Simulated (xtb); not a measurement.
# [FeCl6]3− ([FeCl6]3-): GFN2-xTB

Aim: a geometry optimisation of [FeCl6]3− ([FeCl6]3-). 

The results are computed with xtb 6.7.1 later snapshot.

3 further runs of the same task are left out: 3 set aside as unsound or not needed.

## (1) The molecule

[FeCl6]3− has 7 atoms, charge -3, and is taken as a sextet. As SMILES, `[Cl][Fe-3]([Cl])([Cl])([Cl])([Cl])[Cl]`. The shape comes from GFN2-xTB, which is rough for such elements, and wasn't checked as a minimum. The run starts from this shape.

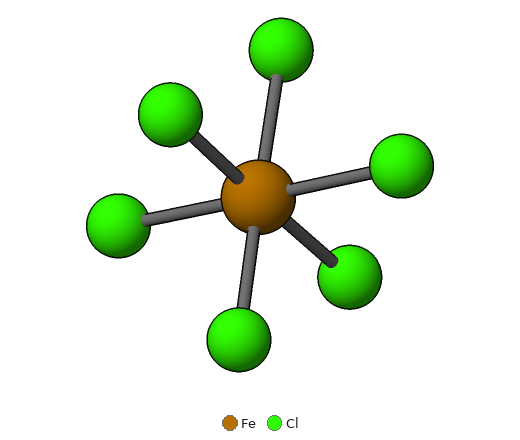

The structure, seen from a chosen angle (iron orange, chlorine green).

## (2) A geometry optimisation at GFN2-xTB

File start.xyz:

```xyz
7
start
Fe     0.03268000    -0.00873000     0.01890000
Cl    -0.02271000    -0.01219000     2.50339000
Cl     0.01878000     0.01272000    -2.51732000
Cl     2.49593000     0.00734000     0.02026000
Cl    -2.52686000    -0.00401000    -0.02138000
Cl    -0.00530000     2.51634000     0.00758000
Cl     0.00748000    -2.51146000    -0.01142000
```

Command:

```sh
$ xtb --gfn 2 -o vtight -c -3 --uhf 5 -- start.xyz > run.log 2> xtb.err
```

The log of the run:

```text
* xtb version 6.7.1
[...]
          :  # basis functions                  70          :
[...]
          :  # electrons                        53          :
[...]
          :  Hamiltonian                  GFN2-xTB          :
[...]
          :  net charge                         -3          :
          :  unpaired electrons                  5          :
[...]
   *** convergence criteria satisfied after 18 iterations ***
[...]
   *** GEOMETRY OPTIMIZATION CONVERGED AFTER 7 ITERATIONS ***
[...]
   *** convergence criteria satisfied after 3 iterations ***
[...]
         ::                     SUMMARY                     ::
         :::::::::::::::::::::::::::::::::::::::::::::::::::::
         :: total energy             -31.065774048968 Eh    ::
         :: gradient norm              0.000007464492 Eh/a0 ::
         :: HOMO-LUMO gap             11.647186287086 eV    ::
         ::.................................................::
         :: SCC energy               -31.066300023855 Eh    ::
         :: -> isotropic ES            0.751211229510 Eh    ::
         :: -> anisotropic ES         -0.078697188357 Eh    ::
         :: -> anisotropic XC         -0.057512349316 Eh    ::
         :: -> dispersion             -0.010454511710 Eh    ::
         :: repulsion energy           0.000525974887 Eh    ::
         :: add. restraining           0.000000000000 Eh    ::
         :: total charge              -2.999999999990 e     ::
         :::::::::::::::::::::::::::::::::::::::::::::::::::::
[...]
        29        1.0000            0.0295666               0.8045 (HOMO)
        30                          0.4575928              12.4517 (LUMO)
[...]
     #   Z          covCN         q      C6AA      α(0)
     1  26          3.756     0.952     4.928     7.161
     2  17          0.626    -0.659   120.750    16.801
     3  17          0.627    -0.659   120.750    16.801
     4  17          0.626    -0.659   120.750    16.801
     5  17          0.627    -0.659   120.750    16.801
     6  17          0.627    -0.659   120.750    16.801
     7  17          0.626    -0.659   120.750    16.801
[...]
molecular dipole:
                 x           y           z       tot (Debye)
 q only:       -0.000       0.000      -0.000
   full:       -0.000       0.000      -0.000       0.001
molecular quadrupole (traceless):
[...]
          | TOTAL ENERGY              -31.065774048968 Eh   |
          | GRADIENT NORM               0.000007464492 Eh/α |
          | HOMO-LUMO GAP              11.647186287086 eV   |
           -------------------------------------------------
[...]
```

Standard error:

```text
normal termination of xtb
```

It also wrote xtbopt.xyz:

```text
7
 energy: -31.065774048968 gnorm: 0.000007464492 xtb: 6.7.1
Fe          -0.00002479499478        0.00004037674883       -0.00003752588125
Cl          -0.02069952893165       -0.01102082132387        2.50567090022368
Cl           0.02065937717621        0.01100147408127       -2.50563221919810
Cl           2.50568110749423        0.00593690006798        0.02080678683976
Cl          -2.50561368479833       -0.00595855338301       -0.02080101988307
Cl          -0.00609633459085        2.50572756795385        0.01089154999051
Cl           0.00609385864517       -2.50571694414505       -0.01088847209153
```

Wall time 0.14 s (1 thread of Arm Neoverse V1, shared host).

Steps, from the record of the run:

```
step  energy from the first frame kept (eV)
   0                                 0.0000
   1                                -0.0028
   2                                -0.0043
   3                                -0.0045
   4                                -0.0045
   5                                -0.0045
   6                                -0.0045
```

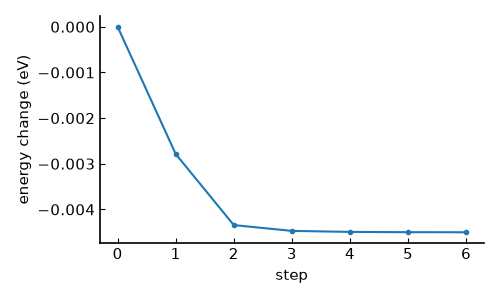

Energy along the run.

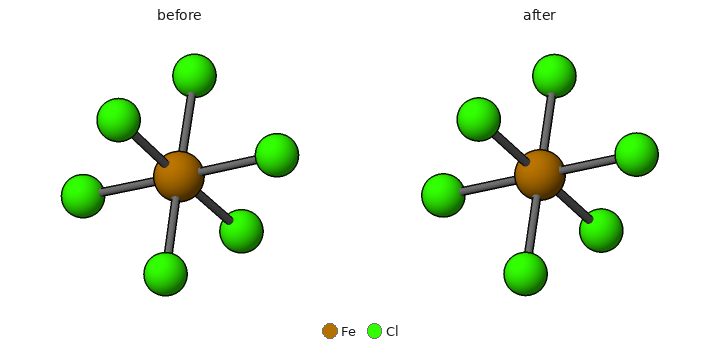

Before and after, at one scale.

After the run. Bond lengths: Fe1–Cl2 2.506 Å, Fe1–Cl3 2.506 Å, Fe1–Cl4 2.506 Å, Fe1–Cl5 2.506 Å, Fe1–Cl6 2.506 Å, Fe1–Cl7 2.506 Å. Some angles: Cl2–Fe1–Cl3 180.0°, Cl2–Fe1–Cl4 90.0°, Cl2–Fe1–Cl5 90.0°, Cl2–Fe1–Cl6 90.0°, Cl2–Fe1–Cl7 90.0°, Cl3–Fe1–Cl4 90.0°, Cl3–Fe1–Cl5 90.0°, Cl3–Fe1–Cl6 90.0°, Cl3–Fe1–Cl7 90.0°, Cl4–Fe1–Cl5 180.0°.

## (3) What came out

Level: GFN2-xTB.

| quantity | value |
| --- | --- |
| total energy at the end | -31.06577 Eh |
| HOMO energy (partly filled) | 0.80 eV |
| LUMO energy | 12.45 eV |
| dispersion energy | -27.45 kJ/mol |
| mean polarisability (D4 model) | 108.0 bohr³ |

In words: At the final geometry: Bond lengths: Fe1–Cl2 2.506 Å, Fe1–Cl3 2.506 Å, Fe1–Cl4 2.506 Å, Fe1–Cl5 2.506 Å, Fe1–Cl6 2.506 Å, Fe1–Cl7 2.506 Å. Some angles: Cl2–Fe1–Cl3 180.0°, Cl2–Fe1–Cl4 90.0°, Cl2–Fe1–Cl5 90.0°, Cl2–Fe1–Cl6 90.0°, Cl2–Fe1–Cl7 90.0°, Cl3–Fe1–Cl4 90.0°, Cl3–Fe1–Cl5 90.0°, Cl3–Fe1–Cl6 90.0°, Cl3–Fe1–Cl7 90.0°, Cl4–Fe1–Cl5 180.0°. The optimisation took 7 steps and changed the energy by -0.005 eV. The HOMO lies at positive energy, 0.80 eV: the electron is unbound at this level or held by a compact basis; values depend on the basis.
